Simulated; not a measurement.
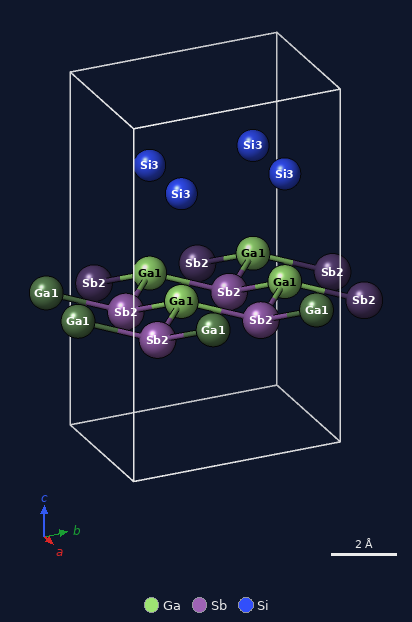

Figure 1. The input geometry of the first run (ball-and-stick view of the 2 × 2 repeat of the cell, with the vacuum cut short, seen slightly off an axis; neighbours outside the cell are drawn fainter; atoms are numbered from 1 in the order of the input). An atom can appear more than once, as a periodic image.

## Two runs on GaSbSi

System: GaSbSi (slab, 3 atoms in the cell).
Method of the first run: DFT PBE+D3(BJ), scalar-relativistic, plane waves, PAW, PAW set soft_1, spin-polarised.

Text and figures count atoms from 1; the logs count them from 0 in places.

**Input, the first run**
```yaml
crystal:
  lattice:
    - [4.3491655765, 0.0, 0.0]
    - [-2.1745827882, 3.7664878745, 0.0]
    - [0.0, 0.0, 17.7051451955]
  atoms:
    - { symbol: Ga, position: [0.3333333333, 0.6666666667, 0.2657501615] }
    - { symbol: Sb, position: [0.6666666667, 0.3333333333, 0.2259230272] }
    - { symbol: Si, position: [0.3333333333, 0.6666666667, 0.4572199271], spin: 2.0 }
basis:
  ecutwfc: 420
kpoints:
  mp_grid: { grid: [6, 6, 1] }
hamiltonian:
  xc: pbe
  pseudopotentials: { kind: paw, paw: { folder: soft_1 } }
  dispersion: d3bj
scf:
  occupations: { method: gaussian, width: 0.05 }
output:
  forces: true
  eigenvalues: true
  populations: true
magnetization:
  spin_polarized: true
efield:
  axis: 3
  dipole_correction: true
  ramp_width: 0.04
```

Launched with:
```bash
dft run input.yaml --threads 1 --pin off --max-ram 3072MiB --backend cpu --events-out ev --progress --plain --runs-dir out
```

Hardware: 1 thread of Arm Neoverse V2, 24 GiB of memory available, shared host.

**Output, shortened to warnings, some set-up lines, iterations and results (the first run)**
```
Basis set: ecut = 420 eV, 5705 PW (Γ), exchange–correlation on 60×60×240 points (8 copies of the dense FFT grid, shifted against one another)
Symmetry: 6 space group operations
k-points: 7 of 36 (time reversal used)
Initial density: superposition of atomic densities (neutral atoms: chi_scale 0, normalization atom)
[...]
SCF iter   1: F=—  HF=-10900.018062 eV  |F-HF|=—  |Δ(HF+E_count)|=         —  Δρ=1.02e-2 (↑1.02e-2 ↓6.42e-3)  dr2=2.33e0  dr2_m=7.22e-2  M=1.778 μB ∫|m|=1.778 μB  β_m=0.30  …
SCF iter   2: F=—  HF=-10899.916298 eV  |F-HF|=—  |Δ(HF+E_count)|=   1.02e-1  Δρ=7.37e-3 (↑7.37e-3 ↓4.59e-3)  dr2=1.22e0  dr2_m=3.72e-2  M=1.790 μB ∫|m|=1.790 μB  β_m=0.30  …
SCF iter   3: F=—  HF=-10899.810813 eV  |F-HF|=—  |Δ(HF+E_count)|=   1.05e-1  Δρ=2.63e-3 (↑2.06e-3 ↓2.63e-3)  dr2=5.72e-2  dr2_m=8.46e-3  M=1.782 μB ∫|m|=1.784 μB  β_m=0.30  …
SCF iter   4: F=—  HF=-10899.818472 eV  |F-HF|=—  |Δ(HF+E_count)|=   7.66e-3  Δρ=2.14e-3 (↑2.14e-3 ↓1.54e-3)  dr2=3.71e-2  dr2_m=7.57e-3  M=1.801 μB ∫|m|=1.802 μB  β_m=0.30  …
SCF iter   5: F=—  HF=-10899.824876 eV  |F-HF|=—  |Δ(HF+E_count)|=   6.40e-3  Δρ=1.43e-3 (↑1.43e-3 ↓1.31e-3)  dr2=1.70e-3  dr2_m=4.76e-3  M=1.741 μB ∫|m|=1.743 μB  β_m=0.30  …
[... 20 lines ...]
SCF iter  26: F=—  HF=-10899.895299 eV  |F-HF|=—  |Δ(HF+E_count)|=   4.06e-5  Δρ=1.99e-5 (↑1.99e-5 ↓8.86e-6)  dr2=4.34e-6  dr2_m=4.01e-7  M=0.725 μB ∫|m|=0.741 μB  β_m=0.87  …
SCF iter  27: F=—  HF=-10899.895301 eV  |F-HF|=—  |Δ(HF+E_count)|=   1.70e-6  Δρ=6.48e-6 (↑6.48e-6 ↓2.89e-6)  dr2=6.97e-7  dr2_m=4.26e-8  M=0.725 μB ∫|m|=0.741 μB  β_m=0.93  …
SCF iter  28: F=—  HF=-10899.895301 eV  |F-HF|=—  |Δ(HF+E_count)|=   1.85e-7  Δρ=2.06e-6 (↑2.06e-6 ↓9.75e-7)  dr2=5.45e-8  dr2_m=3.68e-9  M=0.726 μB ∫|m|=0.741 μB  β_m=0.94  …
SCF iter  29: F=-10899.895301 eV  HF=-10899.895301 eV  |F-HF|=7.88e-10  |Δ(HF+E_count)|=   1.50e-8  Δρ=4.66e-7 (↑4.66e-7 ↓4.14e-7)  dr2=2.23e-9  dr2_m=1.32e-10  M=0.726 μB …
SCF 1 converged in 29 iterations: F = -10899.895301 eV  dr2 = 2.23e-9
SCF converged after 29 iterations
Magnetization: 0.7256 μB (16.3628 up, 15.6372 down)
Absolute magnetization: 0.7419 μB (∫|ρ↑−ρ↓|, with the PAW one-centre terms)
Spin contamination: 0.0305 ħ² per cell (⟨S²⟩ above its minimum at these occupations)
Per-site moments (μB) at R_I (Å): [(0.0141304656055901, 1.075851098699193), (0.033873660757920906, 1.075851098699193), (0.3689807176280445, 1.3983750002047441)]
Free energy (F): -10899.895301 eV
Harris-Foulkes:  -10899.895301 eV  (|F-HF|=7.88e-10)
Internal energy: -10899.889520 eV  (E = F + TS)
E sigma→0 (E₀):  -10899.892411 eV
Entropy (-TS):   -0.005781 eV (-1.927 meV/atom)
Fermi energy:    -1.472613 eV
Dipole field:    D = 0.002291 V/Å  (p = 0.003672 e·Å, saw-weighted, corrected)
Work function:   Φ+ = 4.6905 eV   Φ− = 4.7311 eV
Levels:          The Fermi level and band energies are counted from a zero that moves with the ramp; work functions are not
--- Per-component energies (eV) ---
  E_band       = -525.771222
  E_kinetic    = 305.047004
  E_local      = -13337.745256  (includes V_loc(G=0)·N_el)
  E_nonlocal   = 318.091203
  E_hartree    = 6567.948992
  E_xc         = -212.029027
  E_vxc        = -185.277465  (∫ρ·V_xc dr)
  E_paw        = -7043.989204  (= ΣΔE_a)
  E_vpaw       = -761.877319  (= ΣTr[D̂ρ^β])
  E_aug_tail   = -0.000011  (compensation charges beyond the density's cutoff)
  E_efield     = 0.000004  (sawtooth field / dipole correction)
  E_vefield    = 0.091582  (∫n·V_field dr)
  E_ewald      = 2503.313886
  E_disp       = -0.527112  (pairwise vdW)
  E_smearing   = -0.005781  (= −TS)
  E_closure    = 0.000000  (closes the sum)
  Σ components = -10899.895301   (vs F -10899.895301, Δ=0.00e0)
--- Forces (eV/Å), atoms counted from 1 ---
  atom   1  Ga     0.00000000     0.00000000     0.77366451
  atom   2  Sb    -0.00000000    -0.00000000     0.01654071
  atom   3  Si    -0.00000000    -0.00000000    -0.79021542
  max |Σ_I F_I| component: 1.02e-5 eV/Å
--- Löwdin populations: 3 sites ---
  site symbol       q [e]    m [muB]
     0     Ga     13.1998     0.0449
     1     Sb     14.7637     0.1050
     2     Si      3.9702     0.5717
  spilling = 0.002070 (of n_electrons = 32.000000)
```

The input of the second run differs as follows (lines with − go, lines with + come):
```diff
-    - { symbol: Si, position: [0.3333333333, 0.6666666667, 0.4572199271], spin: 2.0 }
+    - { symbol: Si, position: [1.2222222222, -0.2222222222, 0.4572199271], spin: 2.0 }
```

Predict how the results change.

With the same functional and potentials, the second run lies 11.6 meV per atom higher. The largest force goes from 0.790 to 0.715 eV/Å. The work function goes from 4.69 to 4.62 eV. The SCF takes 28 iterations against 29. The irreducible k-points go from 7 to 13. On the same kind of shared host the second run took about 2.1 times as long.

**Output, shortened to warnings, some set-up lines, iterations and results (the second run)**
```
Basis set: ecut = 420 eV, 5705 PW (Γ), exchange–correlation on 60×60×240 points (8 copies of the dense FFT grid, shifted against one another)
Symmetry: 2 space group operations
k-points: 13 of 36 (time reversal used)
[...]
SCF iter   1: F=—  HF=-10899.945729 eV  |F-HF|=—  |Δ(HF+E_count)|=         —  Δρ=9.94e-3 (↑9.94e-3 ↓6.44e-3)  dr2=2.12e0  dr2_m=6.91e-2  M=1.778 μB ∫|m|=1.778 μB  β_m=0.30  …
SCF iter   2: F=—  HF=-10900.276586 eV  |F-HF|=—  |Δ(HF+E_count)|=   3.31e-1  Δρ=7.93e-3 (↑7.79e-3 ↓7.93e-3)  dr2=1.03e1  dr2_m=8.81e-3  M=1.705 μB ∫|m|=1.892 μB  β_m=0.30  …
SCF iter   3: F=—  HF=-10899.806514 eV  |F-HF|=—  |Δ(HF+E_count)|=   4.70e-1  Δρ=6.12e-3 (↑6.12e-3 ↓4.30e-3)  dr2=4.34e-1  dr2_m=2.33e-2  M=1.737 μB ∫|m|=1.737 μB  β_m=0.30  …
SCF iter   4: F=—  HF=-10899.785079 eV  |F-HF|=—  |Δ(HF+E_count)|=   2.14e-2  Δρ=2.35e-3 (↑1.90e-3 ↓2.35e-3)  dr2=1.34e-1  dr2_m=8.29e-3  M=1.635 μB ∫|m|=1.640 μB  β_m=0.30  …
SCF iter   5: F=—  HF=-10899.784730 eV  |F-HF|=—  |Δ(HF+E_count)|=   3.48e-4  Δρ=2.02e-3 (↑2.02e-3 ↓1.56e-3)  dr2=6.97e-3  dr2_m=7.78e-3  M=1.615 μB ∫|m|=1.618 μB  β_m=0.30  …
[... 19 lines ...]
SCF iter  25: F=-10899.860412 eV  HF=-10899.860412 eV  |F-HF|=4.46e-8  |Δ(HF+E_count)|=   2.54e-7  Δρ=1.92e-6 (↑1.92e-6 ↓1.90e-6)  dr2=6.80e-8  dr2_m=7.37e-9  M=0.722 μB …
SCF iter  26: F=-10899.860412 eV  HF=-10899.860412 eV  |F-HF|=4.47e-9  |Δ(HF+E_count)|=   6.06e-8  Δρ=7.08e-7 (↑7.08e-7 ↓6.26e-7)  dr2=1.31e-9  dr2_m=1.03e-9  M=0.722 μB …
SCF iter  27: F=-10899.860412 eV  HF=-10899.860412 eV  |F-HF|=7.57e-10  |Δ(HF+E_count)|=   7.14e-9  Δρ=3.50e-7 (↑3.50e-7 ↓2.87e-7)  dr2=2.84e-10  dr2_m=2.28e-10  M=0.722 μB …
SCF iter  28: F=-10899.860412 eV  HF=-10899.860412 eV  |F-HF|=5.64e-11  |Δ(HF+E_count)|=   1.63e-9  Δρ=1.91e-7 (↑1.91e-7 ↓1.57e-7)  dr2=1.20e-10  dr2_m=5.45e-11  M=0.722 μB …
SCF 1 converged in 28 iterations: F = -10899.860412 eV  dr2 = 1.20e-10
at 3 of the mixer's solves, the last at iteration 13, it left a direction of its history that read negative out of its fit and stepped the other way along it
SCF converged after 28 iterations
Magnetization: 0.7218 μB (16.3609 up, 15.6391 down)
Absolute magnetization: 0.7336 μB (∫|ρ↑−ρ↓|, with the PAW one-centre terms)
Spin contamination: 0.0253 ħ² per cell (⟨S²⟩ above its minimum at these occupations)
Per-site moments (μB) at R_I (Å): [(0.011441392646906625, 1.0758510986018817), (0.024525775312413876, 1.0758510986018817), (0.40251361968394006, 1.4403673377160189)]
Free energy (F): -10899.860412 eV
Harris-Foulkes:  -10899.860412 eV  (|F-HF|=5.64e-11)
Internal energy: -10899.858018 eV  (E = F + TS)
E sigma→0 (E₀):  -10899.859215 eV
Entropy (-TS):   -0.002394 eV (-0.798 meV/atom)
Fermi energy:    -1.422336 eV
Dipole field:    D = 0.004968 V/Å  (p = 0.007963 e·Å, saw-weighted, corrected)
Work function:   Φ+ = 4.6168 eV   Φ− = 4.7048 eV
Levels:          The Fermi level and band energies are counted from a zero that moves with the ramp; work functions are not
--- Per-component energies (eV) ---
  E_band       = -525.619811
  E_kinetic    = 304.986336
  E_local      = -13334.723284  (includes V_loc(G=0)·N_el)
  E_nonlocal   = 318.007383
  E_hartree    = 6566.385450
  E_xc         = -212.026593
  E_vxc        = -185.262834  (∫ρ·V_xc dr)
  E_paw        = -7043.832904  (= ΣΔE_a)
  E_vpaw       = -761.598090  (= ΣTr[D̂ρ^β])
  E_aug_tail   = -0.000010  (compensation charges beyond the density's cutoff)
  E_efield     = 0.000020  (sawtooth field / dipole correction)
  E_vefield    = 0.198645  (∫n·V_field dr)
  E_ewald      = 2501.874680
  E_disp       = -0.529096  (pairwise vdW)
  E_smearing   = -0.002394  (= −TS)
  E_closure    = 0.000000  (closes the sum)
  Σ components = -10899.860412   (vs F -10899.860412, Δ=0.00e0)
--- Forces (eV/Å), atoms counted from 1 ---
  atom   1  Ga    -0.11146906     0.06435669     0.69234933
  atom   2  Sb     0.02475735    -0.01429366     0.01593261
  atom   3  Si     0.08672111    -0.05006845    -0.70828650
  max |Σ_I F_I| component: 9.40e-6 eV/Å
--- Löwdin populations: 3 sites ---
  site symbol       q [e]    m [muB]
     0     Ga     13.1937     0.0376
     1     Sb     14.7707     0.0753
     2     Si      3.9705     0.6053
  spilling = 0.002034 (of n_electrons = 32.000000)
```

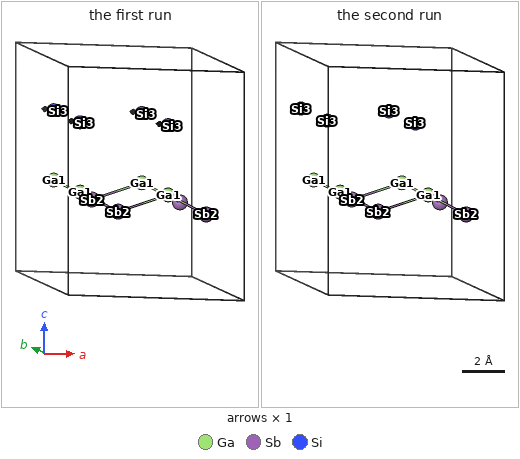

Figure 2. The two input geometries at one scale (ball-and-stick view of the 2 × 2 repeat of the cell, with the vacuum cut short, seen slightly off an axis). The black arrows on the first give the shifts of the atoms relative to the cell, at true length. Si3 moves most: 0.84 Å. Sb and Ga stay in place. The cell stays as it was.

**The two runs side by side**

| quantity | the first run | the second run |
| --- | --- | --- |
| outcome | converged | converged |
| free energy per atom (eV) | −3633.2984 | −3633.2868 |
| energy per atom, smearing taken to zero (eV) | −3633.2975 | −3633.2864 |
| gap on the mesh (eV) | 0.00 | 0.00 |
| net moment of the cell (μB) | 0.73 | 0.72 |
| absolute moment of the cell (μB) | 0.74 | 0.73 |
| work function (eV) | 4.69 | 4.62 |
| largest force (eV/Å) | 0.790 | 0.715 |
| SCF iterations | 29 | 28 |
| irreducible k-points | 7 | 13 |
| plane waves at Γ | 5705 | 5705 |
| wall time (shared host) | 18 s | 38 s |
